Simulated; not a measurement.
# CHFGeNO radical: an energy map over angle C2–N3–Ge4 and dihedral C2–N3–Ge4–F5

How does the energy of CHFGeNO, SMILES O=C=[N][GeH][F], spin multiplicity 2 change over two coordinates at once? A grid of runs gives the map.

Method: UHF/def2-SVP; program: unnamed code.

## (1) The system as given

SMILES `O=C=[N][GeH][F]`, 6 atoms, charge 0, spin multiplicity 2.

Atoms are counted from 1 here; the program's logs count them from 0.

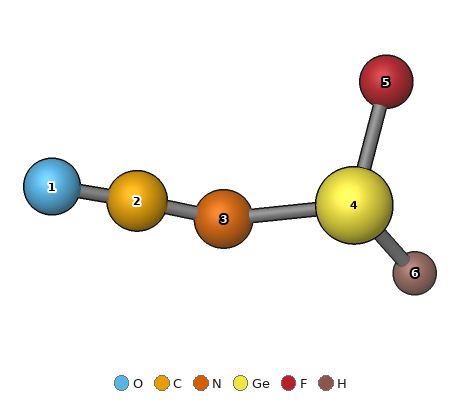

As it starts; oxygen blue, carbon amber, nitrogen orange, germanium yellow, fluorine red, hydrogen brown; atoms are numbered from 1 in the order of the file.

As a file:

| atom | x (Å) | y (Å) | z (Å) |
| --- | --- | --- | --- |
| O1 | 0.0060 | -1.6878 | -2.3010 |
| C2 | -0.1592 | -1.0066 | -1.3512 |
| N3 | -0.3956 | -0.3446 | -0.3523 |
| Ge4 | 0.1042 | 1.1114 | 0.6671 |
| F5 | 1.5340 | 0.5865 | 1.5606 |
| H6 | -1.0473 | 1.2770 | 1.7306 |

This geometry comes from a loose relaxation at PBE in a small basis, which is not shown.

## (2) Geometry optimisation

input.yaml

```yaml
crystal:
  periodic: [false, false, false]
  atoms:
    - { symbol: O, position_ang: [0.006023, -1.687757, -2.30103] }
    - { symbol: C, position_ang: [-0.159193, -1.006598, -1.351238] }
    - { symbol: "N", position_ang: [-0.39558, -0.344637, -0.352286] }
    - { symbol: Ge, position_ang: [0.104155, 1.111404, 0.667117] }
    - { symbol: F, position_ang: [1.533951, 0.586521, 1.560647] }
    - { symbol: H, position_ang: [-1.047255, 1.276968, 1.73059] }
magnetization:
  spin_polarized: true
  initial_magnetization: 1
basis:
  gaussian: { orbitals: def2-SVP }
hamiltonian:
  xc: hf
output:
  forces: true
relax:
  f_tol: 0.003
  max_steps: 120
```

Launch:

```console
dft run input.yaml --threads 1 --pin off --max-ram 2560MiB --backend cpu --events-out ev --progress --plain --runs-dir out
```

The log of the run:

```text
Warning: RAYON_NUM_THREADS=1 ignored (pool sized by the plan → 1); use --threads N
The last accepted step is kept in <dir> (removed where the run ends without a failure and the disk answers)
Engine: dft, aarch64-unknown-linux-gnu
Functional definition: HF
  exchange = exact_x
  correlation = 0
994 factors; integrals over basis functions are off by at most 2.5e-4 eV
mean field evaluation 1: about -63728.4830 eV, gradient 3.0e1 eV
mean field evaluation 2: about -63728.4854 eV, gradient 3.0e1 eV
mean field evaluation 4: about -63732.3263 eV, gradient 2.7e0 eV
mean field evaluation 8: about -63732.4119 eV, gradient 9.9e-2 eV
mean field -63732.41194813 eV, -2342.1229397134 hartree, gradient 2.5e-5 eV, S^2 0.757995; 0 other end points of the search recorded, 0 dependent functions left out
the calculation of the forces begins
reference -63732.41194813 eV, -2342.1229397134 hartree; 32, 31 occupied and 61, 62 virtual orbitals, 994 factors
relax step   1: F+E_penalty+E_count = -63732.41194813 eV  Δ(F+E_penalty+E_count) = +0.000e0 eV  max|allowed force component| = 3.365e0 eV/Å  Δτ_max = 0.0000 Å  (45 SCF iters, accepted)
these checks for a lower state are left out or cut short: starts, cluster_reference, orbital_swaps, neighbouring_geometries, increment
994 factors; integrals over basis functions are off by at most 2.8e-4 eV
mean field evaluation 16: about -63732.5955 eV, gradient 1.9e-2 eV
mean field -63732.59554385 eV, -2342.1296867318 hartree, gradient 2.4e-5 eV, S^2 0.755885; 0 other end points of the search recorded, 0 dependent functions left out
the calculation of the forces begins
reference -63732.59554385 eV, -2342.1296867318 hartree; 32, 31 occupied and 61, 62 virtual orbitals, 994 factors
relax step   2: F+E_penalty+E_count = -63732.59554385 eV  Δ(F+E_penalty+E_count) = -1.836e-1 eV  max|allowed force component| = 5.714e-1 eV/Å  Δτ_max = 0.0708 Å  (41 SCF iters, accepted)
these checks for a lower state are left out or cut short: starts, cluster_reference, orbital_swaps, neighbouring_geometries, increment
994 factors; integrals over basis functions are off by at most 3.0e-4 eV
mean field -63732.61034662 eV, -2342.1302307236 hartree, gradient 2.8e-5 eV, S^2 0.755979; 0 other end points of the search recorded, 0 dependent functions left out
the calculation of the forces begins
reference -63732.61034662 eV, -2342.1302307236 hartree; 32, 31 occupied and 61, 62 virtual orbitals, 994 factors
relax step   3: F+E_penalty+E_count = -63732.61034662 eV  Δ(F+E_penalty+E_count) = -1.480e-2 eV  max|allowed force component| = 3.393e-1 eV/Å  Δτ_max = 0.0382 Å  (33 SCF iters, accepted)
these checks for a lower state are left out or cut short: starts, cluster_reference, orbital_swaps, neighbouring_geometries, increment
994 factors; integrals over basis functions are off by at most 3.0e-4 eV
mean field -63732.61318147 eV, -2342.1303349021 hartree, gradient 1.9e-5 eV, S^2 0.755935; 0 other end points of the search recorded, 0 dependent functions left out
the calculation of the forces begins
reference -63732.61318147 eV, -2342.1303349021 hartree; 32, 31 occupied and 61, 62 virtual orbitals, 994 factors
relax step   4: F+E_penalty+E_count = -63732.61318147 eV  Δ(F+E_penalty+E_count) = -2.835e-3 eV  max|allowed force component| = 1.834e-1 eV/Å  Δτ_max = 0.0081 Å  (35 SCF iters, accepted)
these checks for a lower state are left out or cut short: starts, cluster_reference, orbital_swaps, neighbouring_geometries, increment
994 factors; integrals over basis functions are off by at most 3.1e-4 eV
mean field evaluation 32: about -63732.6161 eV, gradient 1.5e-5 eV
mean field -63732.61605398 eV, -2342.1304404651 hartree, gradient 2.2e-5 eV, S^2 0.755884; 0 other end points of the search recorded, 0 dependent functions left out
the calculation of the forces begins
reference -63732.61605398 eV, -2342.1304404651 hartree; 32, 31 occupied and 61, 62 virtual orbitals, 994 factors
relax step   5: F+E_penalty+E_count = -63732.61605398 eV  Δ(F+E_penalty+E_count) = -2.873e-3 eV  max|allowed force component| = 2.339e-1 eV/Å  Δτ_max = 0.0183 Å  (34 SCF iters, accepted)
these checks for a lower state are left out or cut short: starts, cluster_reference, orbital_swaps, neighbouring_geometries, increment
994 factors; integrals over basis functions are off by at most 3.0e-4 eV
mean field -63732.62361864 eV, -2342.1307184612 hartree, gradient 2.7e-5 eV, S^2 0.755883; 0 other end points of the search recorded, 0 dependent functions left out
the calculation of the forces begins
reference -63732.62361864 eV, -2342.1307184612 hartree; 32, 31 occupied and 61, 62 virtual orbitals, 994 factors
relax step   6: F+E_penalty+E_count = -63732.62361864 eV  Δ(F+E_penalty+E_count) = -7.565e-3 eV  max|allowed force component| = 8.059e-2 eV/Å  Δτ_max = 0.0703 Å  (39 SCF iters, accepted)
these checks for a lower state are left out or cut short: starts, cluster_reference, orbital_swaps, neighbouring_geometries, increment
994 factors; integrals over basis functions are off by at most 3.0e-4 eV
mean field -63732.62607960 eV, -2342.1308088996 hartree, gradient 2.5e-5 eV, S^2 0.755897; 0 other end points of the search recorded, 0 dependent functions left out
the calculation of the forces begins
reference -63732.62607960 eV, -2342.1308088996 hartree; 32, 31 occupied and 61, 62 virtual orbitals, 994 factors
relax step   7: F+E_penalty+E_count = -63732.62607960 eV  Δ(F+E_penalty+E_count) = -2.461e-3 eV  max|allowed force component| = 1.762e-1 eV/Å  Δτ_max = 0.0645 Å  (39 SCF iters, accepted)
these checks for a lower state are left out or cut short: starts, cluster_reference, orbital_swaps, neighbouring_geometries, increment
994 factors; integrals over basis functions are off by at most 3.0e-4 eV
mean field -63732.62633697 eV, -2342.1308183578 hartree, gradient 3.1e-5 eV, S^2 0.755875; 0 other end points of the search recorded, 0 dependent functions left out
the calculation of the forces begins
reference -63732.62633697 eV, -2342.1308183578 hartree; 32, 31 occupied and 61, 62 virtual orbitals, 994 factors
relax step   8: F+E_penalty+E_count = -63732.62633697 eV  Δ(F+E_penalty+E_count) = -2.574e-4 eV  max|allowed force component| = 2.811e-1 eV/Å  Δτ_max = 0.0263 Å  (32 SCF iters, accepted)
these checks for a lower state are left out or cut short: starts, cluster_reference, orbital_swaps, neighbouring_geometries, increment
994 factors; integrals over basis functions are off by at most 3.1e-4 eV
mean field -63732.62749600 eV, -2342.1308609515 hartree, gradient 2.2e-5 eV, S^2 0.755836; 0 other end points of the search recorded, 0 dependent functions left out
the calculation of the forces begins
reference -63732.62749600 eV, -2342.1308609515 hartree; 32, 31 occupied and 61, 62 virtual orbitals, 994 factors
relax step   9: F+E_penalty+E_count = -63732.62749600 eV  Δ(F+E_penalty+E_count) = -1.159e-3 eV  max|allowed force component| = 1.610e-2 eV/Å  Δτ_max = 0.0213 Å  (33 SCF iters, accepted)
these checks for a lower state are left out or cut short: starts, cluster_reference, orbital_swaps, neighbouring_geometries, increment
994 factors; integrals over basis functions are off by at most 3.1e-4 eV
mean field -63732.62757237 eV, -2342.1308637581 hartree, gradient 1.7e-5 eV, S^2 0.755870; 0 other end points of the search recorded, 0 dependent functions left out
the calculation of the forces begins
reference -63732.62757237 eV, -2342.1308637581 hartree; 32, 31 occupied and 61, 62 virtual orbitals, 994 factors
relax step  10: F+E_penalty+E_count = -63732.62757237 eV  Δ(F+E_penalty+E_count) = -7.637e-5 eV  max|allowed force component| = 1.244e-2 eV/Å  Δτ_max = 0.0097 Å  (32 SCF iters, accepted)
these checks for a lower state are left out or cut short: starts, cluster_reference, orbital_swaps, neighbouring_geometries, increment
994 factors; integrals over basis functions are off by at most 3.2e-4 eV
mean field evaluation 64: about -63732.6276 eV, gradient 2.8e-5 eV
mean field -63732.62761204 eV, -2342.1308652157 hartree, gradient 2.7e-5 eV, S^2 0.755893; 0 other end points of the search recorded, 0 dependent functions left out
the calculation of the forces begins
reference -63732.62761204 eV, -2342.1308652157 hartree; 32, 31 occupied and 61, 62 virtual orbitals, 994 factors
relax step  11: F+E_penalty+E_count = -63732.62761204 eV  Δ(F+E_penalty+E_count) = -3.966e-5 eV  max|allowed force component| = 5.061e-2 eV/Å  Δτ_max = 0.0326 Å  (32 SCF iters, accepted)
these checks for a lower state are left out or cut short: starts, cluster_reference, orbital_swaps, neighbouring_geometries, increment
994 factors; integrals over basis functions are off by at most 3.2e-4 eV
mean field -63732.62758674 eV, -2342.1308642861 hartree, gradient 2.4e-5 eV, S^2 0.755841; 0 other end points of the search recorded, 0 dependent functions left out
the calculation of the forces begins
reference -63732.62758674 eV, -2342.1308642861 hartree; 32, 31 occupied and 61, 62 virtual orbitals, 994 factors
relax step  12: F+E_penalty+E_count = -63732.62758674 eV  Δ(F+E_penalty+E_count) = +2.530e-5 eV  max|allowed force component| = 3.049e-2 eV/Å  Δτ_max = 0.0080 Å  (33 SCF iters, rejected (line search))
these checks for a lower state are left out or cut short: starts, cluster_reference, orbital_swaps, neighbouring_geometries, increment
994 factors; integrals over basis functions are off by at most 3.2e-4 eV
mean field -63732.62766774 eV, -2342.1308672628 hartree, gradient 2.2e-5 eV, S^2 0.755896; 0 other end points of the search recorded, 0 dependent functions left out
the calculation of the forces begins
reference -63732.62766774 eV, -2342.1308672628 hartree; 32, 31 occupied and 61, 62 virtual orbitals, 994 factors
relax step  13: F+E_penalty+E_count = -63732.62766774 eV  Δ(F+E_penalty+E_count) = -5.570e-5 eV  max|allowed force component| = 2.739e-2 eV/Å  Δτ_max = 0.0040 Å  (33 SCF iters, accepted)
these checks for a lower state are left out or cut short: starts, cluster_reference, orbital_swaps, neighbouring_geometries, increment
994 factors; integrals over basis functions are off by at most 3.2e-4 eV
mean field -63732.62768996 eV, -2342.1308680794 hartree, gradient 2.5e-5 eV, S^2 0.755871; 0 other end points of the search recorded, 0 dependent functions left out
the calculation of the forces begins
reference -63732.62768996 eV, -2342.1308680794 hartree; 32, 31 occupied and 61, 62 virtual orbitals, 994 factors
relax step  14: F+E_penalty+E_count = -63732.62768996 eV  Δ(F+E_penalty+E_count) = -2.222e-5 eV  max|allowed force component| = 9.857e-3 eV/Å  Δτ_max = 0.0023 Å  (33 SCF iters, accepted)
these checks for a lower state are left out or cut short: starts, cluster_reference, orbital_swaps, neighbouring_geometries, increment
994 factors; integrals over basis functions are off by at most 3.2e-4 eV
mean field -63732.62769145 eV, -2342.1308681341 hartree, gradient 2.5e-5 eV, S^2 0.755872; 0 other end points of the search recorded, 0 dependent functions left out
the calculation of the forces begins
reference -63732.62769145 eV, -2342.1308681341 hartree; 32, 31 occupied and 61, 62 virtual orbitals, 994 factors
relax step  15: F+E_penalty+E_count = -63732.62769145 eV  Δ(F+E_penalty+E_count) = -1.488e-6 eV  max|allowed force component| = 1.464e-3 eV/Å  Δτ_max = 0.0011 Å  (35 SCF iters, accepted)
994 factors; integrals over basis functions are off by at most 3.2e-4 eV
mean field evaluation 96: about -63732.6279 eV, gradient 4.6e-4 eV
mean field -63732.62769145 eV, -2342.1308681341 hartree, gradient 2.5e-5 eV, S^2 0.755872; 1 other end points of the search recorded, 0 dependent functions left out
the calculation of the forces begins
reference -63732.62769145 eV, -2342.1308681341 hartree; 32, 31 occupied and 61, 62 virtual orbitals, 994 factors
Total energy: -63732.62769145 eV, -2342.1308681341 hartree
Atom 0 at    -0.102756    -1.731186    -2.238908 Å, force    -0.000141     0.000783     0.001267 eV/Å
Atom 1 at    -0.155062    -0.999769    -1.359204 Å, force     0.000257    -0.000888    -0.001464 eV/Å
Atom 2 at    -0.237818    -0.253659    -0.443265 Å, force    -0.000248     0.000222     0.000302 eV/Å
Atom 3 at     0.095417     1.099950     0.705396 Å, force     0.000097     0.000035     0.000395 eV/Å
Atom 4 at     1.501274     0.621980     1.580897 Å, force    -0.000063     0.000024    -0.000150 eV/Å
Atom 5 at    -1.058953     1.198586     1.708884 Å, force     0.000098    -0.000175    -0.000350 eV/Å
Dipole moment:    -0.314094     0.540388     0.105017 e Å
```

Wall time 62 s (1 thread of Arm Neoverse V2, shared host); peak memory 0.25 GiB.

Relaxation path:

| step | energy from step 1 (eV) | largest force component (eV/Å) |
| --- | --- | --- |
| 1 | 0.0000 | 3.3650 |
| 2 | -0.1836 | 0.5714 |
| 3 | -0.1984 | 0.3393 |
| 4 | -0.2012 | 0.1834 |
| 5 | -0.2041 | 0.2339 |
| 6 | -0.2117 | 0.0806 |
| 7 | -0.2141 | 0.1762 |
| 8 | -0.2144 | 0.2811 |
| 9 | -0.2155 | 0.0161 |
| 10 | -0.2156 | 0.0124 |
| 11 | -0.2157 | 0.0506 |
| 12 | -0.2156 | 0.0305 |
| 13 | -0.2157 | 0.0274 |
| 14 | -0.2157 | 0.0099 |
| 15 | -0.2157 | 0.0015 |

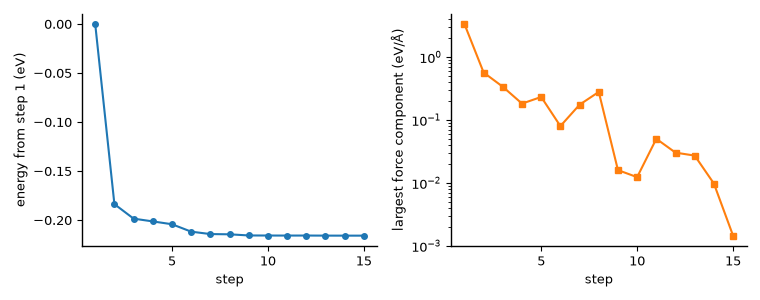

Energy and force, step by step.

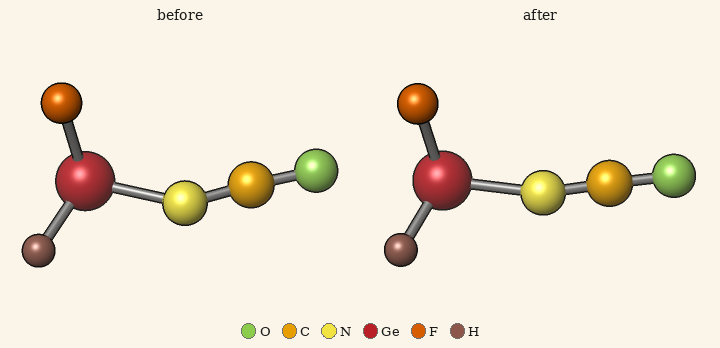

The geometry before (left) and after (right).

Close pairs (by a distance rule), those that changed most:

| bond | before (Å) | after (Å) | change (Å) |
| --- | --- | --- | --- |
| Ge4–H6 | 1.576 | 1.533 | -0.043 |
| Ge4–F5 | 1.766 | 1.724 | -0.042 |
| N3–Ge4 | 1.846 | 1.806 | -0.040 |
| C2–N3 | 1.221 | 1.184 | -0.037 |
| O1–C2 | 1.180 | 1.145 | -0.035 |

## (3) Plan of the scan

The axes are (1) angle C2–N3–Ge4: 15 values from 127.0 to 179.0 °; (2) dihedral C2–N3–Ge4–F5: 15 values from −180 to 156 °, periodic.

Nothing else is relaxed (all other coordinates rigid). Energies count from the relaxed molecule at the same level. Points are written as (first, second).

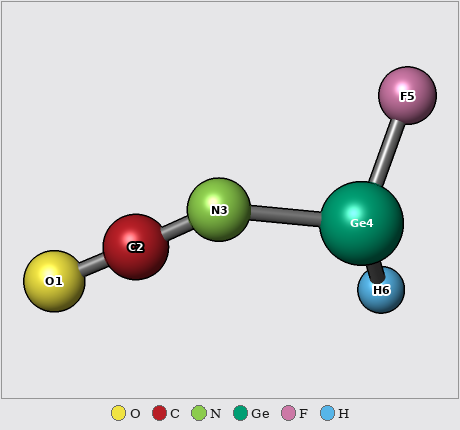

The geometry at (141.9°, 132°).

Below, 3 of the grid's runs; all are launched alike.

## (4) The run at (160.4°, −60°)

input.yaml

```yaml
crystal:
  periodic: [false, false, false]
  atoms:
    - { symbol: O, position_ang: [-0.049842, -1.699456, -2.259855] }
    - { symbol: C, position_ang: [-0.128191, -0.983376, -1.369531] }
    - { symbol: "N", position_ang: [-0.237818, -0.253659, -0.443265] }
    - { symbol: Ge, position_ang: [0.095417, 1.09995, 0.705396] }
    - { symbol: F, position_ang: [1.673238, 0.793874, 1.328444] }
    - { symbol: H, position_ang: [-0.886664, 1.011918, 1.878875] }
magnetization:
  spin_polarized: true
  initial_magnetization: 1
basis:
  gaussian: { orbitals: def2-SVP }
hamiltonian:
  xc: hf
output:
  forces: true
```

Launch:

```console
dft run input.yaml --threads 1 --pin off --max-ram 2560MiB --backend cpu --events-out ev --progress --plain --runs-dir out
```

The log of the run:

```text
Warning: RAYON_NUM_THREADS=1 ignored (pool sized by the plan → 1); use --threads N
Engine: dft, aarch64-unknown-linux-gnu
Functional definition: HF
  exchange = exact_x
  correlation = 0
910 factors; integrals over basis functions are off by at most 1.5e-3 eV
mean field evaluation 1: about -63728.8491 eV, gradient 2.9e1 eV
mean field evaluation 2: about -63728.9125 eV, gradient 3.0e1 eV
mean field evaluation 4: about -63732.5466 eV, gradient 2.6e0 eV
mean field evaluation 8: about -63732.6260 eV, gradient 1.9e-1 eV
mean field -63732.62695506 eV, -2342.1308410723 hartree, gradient 7.9e-5 eV, S^2 0.755842; 0 other end points of the search recorded, 0 dependent functions left out
the calculation of the forces begins
reference -63732.62695506 eV, -2342.1308410723 hartree; 32, 31 occupied and 61, 62 virtual orbitals, 910 factors
Total energy: -63732.62695506 eV, -2342.1308410723 hartree
Atom 0 at    -0.049842    -1.699456    -2.259855 Å, force    -0.012347     0.004070     0.022654 eV/Å
Atom 1 at    -0.128191    -0.983376    -1.369531 Å, force     0.017467    -0.031803    -0.079225 eV/Å
Atom 2 at    -0.237818    -0.253659    -0.443265 Å, force    -0.004643     0.013947     0.045770 eV/Å
Atom 3 at     0.095417     1.099950     0.705396 Å, force    -0.011456     0.013505     0.009613 eV/Å
Atom 4 at     1.673238     0.793874     1.328444 Å, force     0.013204    -0.000385     0.005199 eV/Å
Atom 5 at    -0.886664     1.011918     1.878875 Å, force    -0.002226     0.000666    -0.004011 eV/Å
Dipole moment:    -0.368886     0.489747     0.175950 e Å
```

Wall time 2.7 s (1 thread of Arm Neoverse V2, shared host); peak memory 0.21 GiB.

On the map this point reads 0.7 meV.

## (5) The run at (141.9°, 132°)

input.yaml

```yaml
crystal:
  periodic: [false, false, false]
  atoms:
    - { symbol: O, position_ang: [0.539669, -1.258138, -2.395751] }
    - { symbol: C, position_ang: [0.170491, -0.75646, -1.434702] }
    - { symbol: "N", position_ang: [-0.237818, -0.253659, -0.443265] }
    - { symbol: Ge, position_ang: [0.095417, 1.09995, 0.705396] }
    - { symbol: F, position_ang: [-1.418353, 1.893446, 0.929578] }
    - { symbol: H, position_ang: [1.043701, 2.100757, 0.035748] }
magnetization:
  spin_polarized: true
  initial_magnetization: 1
basis:
  gaussian: { orbitals: def2-SVP }
hamiltonian:
  xc: hf
output:
  forces: true
```

Launch:

```console
dft run input.yaml --threads 1 --pin off --max-ram 2560MiB --backend cpu --events-out ev --progress --plain --runs-dir out
```

The log of the run:

```text
Warning: RAYON_NUM_THREADS=1 ignored (pool sized by the plan → 1); use --threads N
Engine: dft, aarch64-unknown-linux-gnu
Functional definition: HF
  exchange = exact_x
  correlation = 0
910 factors; integrals over basis functions are off by at most 1.1e-3 eV
mean field evaluation 1: about -63728.7226 eV, gradient 3.0e1 eV
mean field evaluation 2: about -63728.7899 eV, gradient 3.0e1 eV
mean field evaluation 4: about -63732.4536 eV, gradient 2.5e0 eV
mean field evaluation 8: about -63732.5300 eV, gradient 2.0e-1 eV
mean field -63732.53103474 eV, -2342.1273160655 hartree, gradient 7.0e-5 eV, S^2 0.755199; 0 other end points of the search recorded, 0 dependent functions left out
the calculation of the forces begins
reference -63732.53103474 eV, -2342.1273160655 hartree; 32, 31 occupied and 61, 62 virtual orbitals, 910 factors
Total energy: -63732.53103474 eV, -2342.1273160655 hartree
Atom 0 at     0.539669    -1.258138    -2.395751 Å, force    -0.046652    -0.014785     0.129637 eV/Å
Atom 1 at     0.170491    -0.756460    -1.434702 Å, force     0.161045    -0.424218    -0.768995 eV/Å
Atom 2 at    -0.237818    -0.253659    -0.443265 Å, force    -0.127729     0.177379     0.329800 eV/Å
Atom 3 at     0.095417     1.099950     0.705396 Å, force    -0.101962     0.223772     0.317751 eV/Å
Atom 4 at    -1.418353     1.893446     0.929578 Å, force     0.062099    -0.060147    -0.017404 eV/Å
Atom 5 at     1.043701     2.100757     0.035748 Å, force     0.053198     0.097999     0.009210 eV/Å
Dipole moment:     0.458354     0.119604     0.319356 e Å
```

It took 2.5 s on 1 thread of Arm Neoverse V2, shared host; peak memory 0.21 GiB.

That is 97 meV from the zero.

(Part 1 of 2 ends here.)
